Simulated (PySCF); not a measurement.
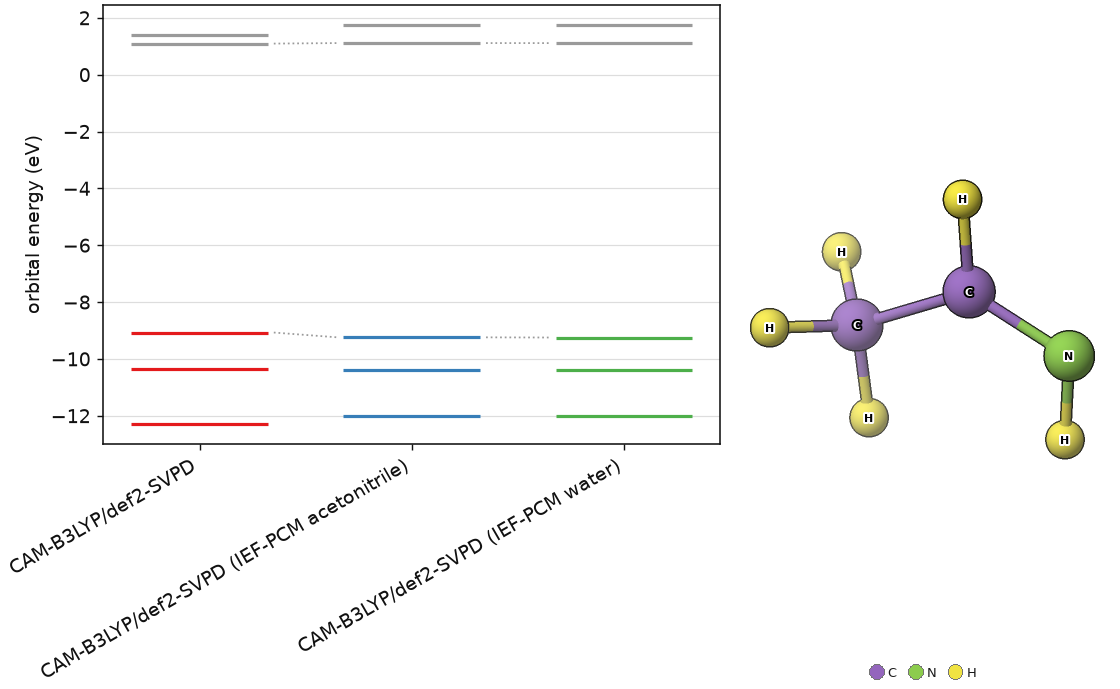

Frontier orbital energies of C₂H₅N (ethanimine), SMILES [H]/N=C\C at one geometry, PySCF, at a PBE0-D3(BJ)/def2-SVP geometry (no frequency check). Empty levels are grey, levels within 0.1 eV stand side by side; all columns show the same few orbitals around the gap. Dotted lines join the HOMOs and the LUMOs.

> Compare the HOMO-LUMO separations.

The separation grows from 10.17 eV (CAM-B3LYP/def2-SVPD) to 10.36 eV (CAM-B3LYP/def2-SVPD (IEF-PCM water)).

```
                                     level  HOMO (eV)  LUMO (eV)  separation (eV)
                       CAM-B3LYP/def2-SVPD      −9.07       1.09            10.17
CAM-B3LYP/def2-SVPD (IEF-PCM acetonitrile)      −9.24       1.11            10.35
       CAM-B3LYP/def2-SVPD (IEF-PCM water)      −9.25       1.11            10.36
```

Caveats, for all or some of the runs: empty levels above zero depend strongly on the basis.

Time and hardware: 3 timed runs behind this (TDDFT CAM-B3LYP/def2-SVPD; inputs of 8 atoms) took 4.2 to 4.4 s of wall time each, on one thread (processor not recorded).
